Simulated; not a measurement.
**Single-point calculation, with input and output: Mg**

System: Mg (9 atoms in the cell).
Method: DFT, PBE, dispersion d4, plane waves, PAW.

The structure was built on a prototype by a generator; it need not be a known phase.

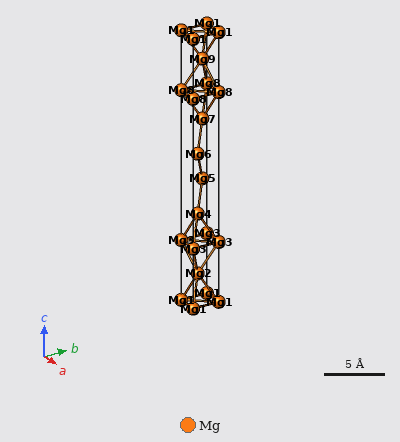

Figure 1. The structure as given in the input (ball-and-stick view of the cell of the calculation, set on other vectors, seen slightly off an axis; atoms are numbered from 1 in the order of the input). Near neighbours in the crystal (not all of them lie inside the picture): Mg has 12 Mg at 3.17 to 3.21 Å.

**Outcome**

```json
{"quantity": "outcome", "value": "refused by the program"}
{"quantity": "space group (tolerance 0.01 Å)", "value": "R-3m (166)"}
{"quantity": "hardware", "value": "1 thread of Arm Neoverse V1, 24 GiB of memory available, shared host"}
```

Settings chosen away from the usual ones: magnetization set to {"spin_polarized": true}; hamiltonian.dispersion set to d4; scf.occupations.method set to cold (from gaussian); scf.occupations.width set to 0.001 (from 0.1). The program refused the input: “memory limit exceeded: the `cold-start seed` phase needs 2.66 GiB against the run's memory maximum of 2.50 GiB; largest carriers: wavefunctions 2.27 GiB, unmodelled-tail allowance 0.28 GiB, plane-wave basis 0.08 GiB, ion tables 0.02 GiB, trial-orbital tables 0.00 GiB …”

**The input**
```yaml
crystal:
  lattice:
    - [3.2056901227, 0.0, 0.0]
    - [-1.6028450614, 2.776209083, 0.0]
    - [0.0, 0.0, 23.2565981936]
  atoms:
    - { symbol: Mg, position: [0.0, 0.0, 0.0] }
    - { symbol: Mg, position: [0.3333333333, 0.6666666667, 0.111304022] }
    - { symbol: Mg, position: [0.0, 0.0, 0.2220293113] }
    - { symbol: Mg, position: [0.3333333333, 0.6666666667, 0.3333333333] }
    - { symbol: Mg, position: [0.6666666667, 0.3333333333, 0.4446373554] }
    - { symbol: Mg, position: [0.3333333333, 0.6666666667, 0.5553626446] }
    - { symbol: Mg, position: [0.6666666667, 0.3333333333, 0.6666666667] }
    - { symbol: Mg, position: [0.0, 0.0, 0.7779706887] }
    - { symbol: Mg, position: [0.6666666667, 0.3333333333, 0.888695978] }
basis:
  ecutwfc: 420
kpoints:
  mp_grid: { grid: [30, 30, 4] }
hamiltonian:
  xc: pbe
  dispersion: d4
scf:
  occupations: { method: cold, width: 0.001 }
output:
  forces: true
  eigenvalues: true
  stress: true
magnetization:
  spin_polarized: true
```

Launch command:
```bash
dft run input.yaml --threads 1 --pin off --max-ram 2560MiB --backend cpu --events-out ev --progress --plain --runs-dir out
```

**What the program printed**
```
Engine: dft, aarch64-unknown-linux-gnu
Pseudopotentials: kind: paw
Pseudopotential: Mg, paw, valence charge 10, recommended cutoff 420 eV (normal), Mg.paw
Functional definition: PBE
  parameter kappa = 0.804
  parameter beta = 0.06672455060314922
  exchange = pbe_x(kappa = kappa, mu = beta*pi^2/3)
  correlation = pbe_c(beta = beta)
name one with --spill-dir DIR, on a local disk that has 578.2 MiB free on top of a fifth of its size, which is kept free (a 1 TiB disk: 205.37 GiB free)
with nothing else changed it takes a maximum of at least 2.67 GiB, with nothing to spare, and 2.93 GiB leaves up to a tenth: --max-ram 2.93GiB where that set the maximum, else more of the term that did, and with no share typed, where 2.93 GiB is over 0.88 of the host's memory or its container's limit, a share of 0.88 or more that holds the maximum too (--max-ram-frac F), where one does; The budget is ten elevenths of this run's memory maximum, which was set by `override`, `--max-ram`. Only more of that lifts it, as far as the next of its terms, where there is one: `probe`, the memory found free on the host or within its container's limit (plus what this process already holds); `hard-limit-fraction`, `--max-ram-frac`'s share of the host's memory or its container's limit, at most the whole. Or run on fewer --threads (every phase holds memory for each worker), or reduce the deck (k-points, bands, cutoff, basis.xc_grid; a resume cannot: its deck is fixed); --dry-run prints the memory plan (there is none under scf.eigensolver.kind: dense, nor of a phonons: deck that is refused for the q-mesh of its integrals; under relax.cell it leaves out what runs after the relaxation; the manual's page Python interface lists what else it leaves out, under The engine at run.memory_plan())
```

The run behind this (9 atoms in its input) lasted 5 s of wall time on one thread of Arm Neoverse V1. The machine was shared, so the time is rough. The program was a development build.
